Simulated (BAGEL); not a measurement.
**HF/cc-pVDZ (density fitting with qzvpp-jkfit) run of AlHBr2 (SMILES [Br][AlH][Br])**

Aim: the energy change on altering one bond length of AlHBr2 at HF/cc-pVDZ (density fitting with qzvpp-jkfit), from 2 runs. 

Program for the calculation: BAGEL 1.2.2.

4 further runs of the same task are left out: 2 for a known fault of the program, 1 that didn't finish, 1 set aside as unsound or not needed.

## 1. The system as given

AlHBr2 has 4 atoms, charge 0, and is taken as a singlet. SMILES: `[Br][AlH][Br]`. The shape is that of a PBE0-D4/def2-TZVP optimisation.

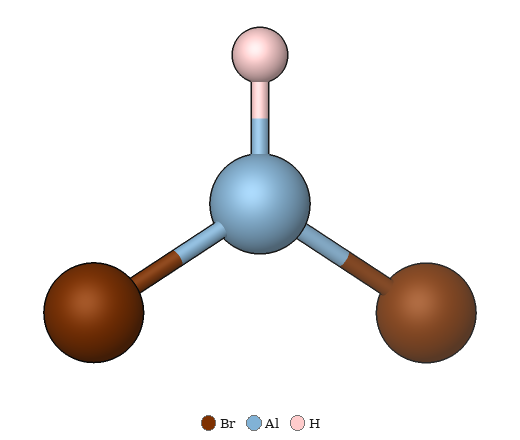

Viewed from a chosen angle; bromine brown, aluminium light blue, hydrogen pink.

## 2. The energy at HF/cc-pVDZ (density fitting with qzvpp-jkfit)

job.json reads:

```json
{ "bagel" : [

{
  "title" : "molecule",
  "basis" : "cc-pvdz.json",
  "df_basis" : "qzvpp-jkfit",
  "angstrom" : true,
  "geometry" : [
    { "atom" : "Br", "xyz" : [   -2.030600,    0.114200,   -0.669400 ] },
    { "atom" : "Al", "xyz" : [    0.108600,    0.140700,   -0.001500 ] },
    { "atom" : "Br", "xyz" : [    1.055400,   -1.793000,    0.621100 ] },
    { "atom" : "H", "xyz" : [    0.922200,    1.477800,    0.029500 ] }
  ]
},
{
  "title" : "hf"
},
{
  "title" : "print",
  "file" : "orbitals.molden",
  "orbitals" : true
}

]}
```

The basis set cc-pVDZ is read from a file made from the Basis Set Exchange's data (not shown).

Launch:

```
$ BAGEL_NUM_THREADS=1 BAGEL job.json > job.out
```

Output:

```text
* using 1 threads per process

  ===============================================================
  ===============================================================

  *** Geometry ***

  { "atom" : "Br", "xyz" : [     -3.837278,      0.215807,     -1.264983 ] },
  { "atom" : "Al", "xyz" : [      0.205224,      0.265884,     -0.002835 ] },
  { "atom" : "Br", "xyz" : [      1.994417,     -3.388279,      1.173709 ] },
  { "atom" : "H", "xyz" : [      1.742705,      2.792637,      0.055747 ] },

  Number of auxiliary basis functions:      678

  Since a DF basis is specified, we compute 2- and 3-index integrals:
    o Being stored without compression. Storage requirement is 0.032 GB

  Number of basis functions:       77
  Number of electrons      :       84

    * METHOD: MOLECULE                             0.50

  *** RHF ***

  === Nuclear Repulsion ===
   398.7433227543

      * DIIS with orbital gradients will be used.

  === RHF iteration (cc-pvdz.json) ===
      0      -5387.37186346          0.00572262           0.20
      1      -5387.40655459          0.00244086           0.18
      2      -5387.41129794          0.00056346           0.18
      3      -5387.41168967          0.00007622           0.18
      4      -5387.41169642          0.00002064           0.18
      5      -5387.41169688          0.00000530           0.19
      6      -5387.41169692          0.00000107           0.19
      7      -5387.41169692          0.00000022           0.18
      8      -5387.41169692          0.00000004           0.18
      9      -5387.41169692          0.00000001           0.19
    * SCF iteration converged.

    * Permanent dipole moment:
           (   -0.232788,    -0.383149,    -0.008750) a.u.

    * METHOD: HF                                   2.18

    * METHOD: PRINT                                0.02

  ===============================================================
```

Wall time 2.8 s (1 thread of Arm Neoverse V1, shared host); peak memory 0.17 GiB.

## 3. The distorted shape

input.json reads:

```json
{ "bagel": [

{
  "title": "molecule",
  "basis": "cc-pvdz.json",
  "df_basis": "qzvpp-jkfit",
  "angstrom": "true",
  "geometry": [
    { "atom": "Br", "xyz": [      -2.314623,       0.694275,      -0.856169 ] },
    { "atom": "Al", "xyz": [      -0.175423,       0.720775,      -0.188269 ] },
    { "atom": "Br", "xyz": [       1.055400,      -1.793000,       0.621100 ] },
    { "atom": "H", "xyz": [       0.638177,       2.057875,      -0.157269 ] }
  ]
},

{
  "title": "hf",
  "charge": 0
},

{
  "title": "print",
  "file": "orbitals.molden",
  "orbitals": "true"
}

]}
```

The basis set cc-pVDZ is read from a file made from the Basis Set Exchange's data (not shown).

Launch:

```
$ BAGEL_NUM_THREADS=1 BAGEL input.json > input.out
```

Output:

```text
* using 1 threads per process

  ===============================================================
  ===============================================================

  *** Geometry ***

  { "atom" : "Br", "xyz" : [     -4.374004,      1.311990,     -1.617925 ] },
  { "atom" : "Al", "xyz" : [     -0.331501,      1.362067,     -0.355777 ] },
  { "atom" : "Br", "xyz" : [      1.994417,     -3.388279,      1.173709 ] },
  { "atom" : "H", "xyz" : [      1.205980,      3.888820,     -0.297195 ] },

  Number of auxiliary basis functions:      678

  Since a DF basis is specified, we compute 2- and 3-index integrals:
    o Being stored without compression. Storage requirement is 0.032 GB

  Number of basis functions:       77
  Number of electrons      :       84

    * METHOD: MOLECULE                             0.49

  *** RHF ***

  === Nuclear Repulsion ===
   350.6747779762

      * DIIS with orbital gradients will be used.

  === RHF iteration (cc-pvdz.json) ===
      0      -5387.28861878          0.00744625           0.18
      1      -5387.34763210          0.00352379           0.18
      2      -5387.35889402          0.00072391           0.18
      3      -5387.35969292          0.00014454           0.18
      4      -5387.35973058          0.00004767           0.18
      5      -5387.35973560          0.00001743           0.18
      6      -5387.35973638          0.00000306           0.18
      7      -5387.35973640          0.00000059           0.18
      8      -5387.35973640          0.00000021           0.18
      9      -5387.35973640          0.00000006           0.19
     10      -5387.35973640          0.00000001           0.18
     11      -5387.35973640          0.00000000           0.18
    * SCF iteration converged.

    * Permanent dipole moment:
           (    0.428297,    -1.530322,     0.391847) a.u.

    * METHOD: HF                                   2.51

    * METHOD: PRINT                                0.02

  ===============================================================
```

Wall time 3.3 s (1 thread of Arm Neoverse V1, shared host); peak memory 0.17 GiB.

## 4. Results

At HF/cc-pVDZ (density fitting with qzvpp-jkfit):

```
                                                           quantity           value
                                          first shape: total energy  -5387.41170 Eh
                                         first shape: dipole moment          1.14 D
                                           first shape: HOMO energy       -11.47 eV
                                           first shape: LUMO energy         1.20 eV
                                         first shape: HOMO–LUMO gap        12.66 eV
                                      distorted shape: total energy  -5387.35974 Eh
                                     distorted shape: dipole moment          4.16 D
                                       distorted shape: HOMO energy       -10.41 eV
                                       distorted shape: LUMO energy         0.34 eV
                                     distorted shape: HOMO–LUMO gap        10.75 eV
energy change with the Al2–Br3 bond stretched from 2.241 to 2.914 Å        1.414 eV
```

In words: With the Al2–Br3 bond stretched from 2.241 to 2.914 Å the energy rises by 1.41 eV (33 kcal/mol). The first shape isn't relaxed at this level, so the change isn't measured from a minimum.
